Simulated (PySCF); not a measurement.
# C3H7NO2: the cost of one run

The runs use PySCF 2.14.0, with density-fitted response routines of our own; the level of theory stands in each step. All values are computed, except where a source is named. Atoms are numbered from 0 throughout.

**1. Starting geometry**

13 atoms, charge 0, multiplicity 1; geometry from: GFN2-xTB. The atoms were then displaced at random by about 0.01 Å, so the start is not that level's minimum.

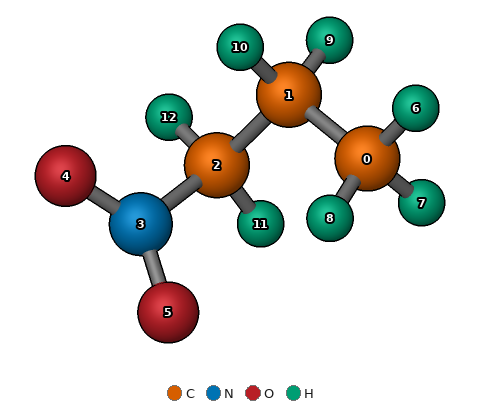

As it starts; carbon orange, nitrogen blue, oxygen red, hydrogen teal, atoms numbered.

**2. Optimising the geometry at PBE0-D3(BJ)/def2-SVP**

What the job is given:

```
{"job": {"xc": "PBE0", "basis": "def2-SVP", "d3": "d3bj", "grid": 1, "shake": 0.01, "kind": "geom"}, "charge": 0, "multiplicity": 1}
C     -1.418140     0.436510     0.189920
C     -0.508480    -0.737150     0.052610
C      0.796780    -0.360090    -0.638470
N      1.638490     0.476900     0.289400
O      2.248220    -0.107970     1.124120
O      1.524770     1.677590     0.166270
H     -2.324920     0.175070     0.730710
H     -1.718740     0.830430    -0.801000
H     -0.962180     1.284570     0.739790
H     -0.986510    -1.515230    -0.527040
H     -0.288780    -1.152110     1.048300
H      0.635220     0.219990    -1.529860
H      1.370060    -1.245400    -0.855070
```

Launch:

```console
$ OMP_NUM_THREADS=1 python probes_run.py task.json out
```

One launch serves the whole session: the jobs run in the order shown.

Q: Estimate the wall time and peak memory of this first job on 1 thread of AMD EPYC 7R43, shared host.

About 2.2 min, with a peak of 0.52 GiB.
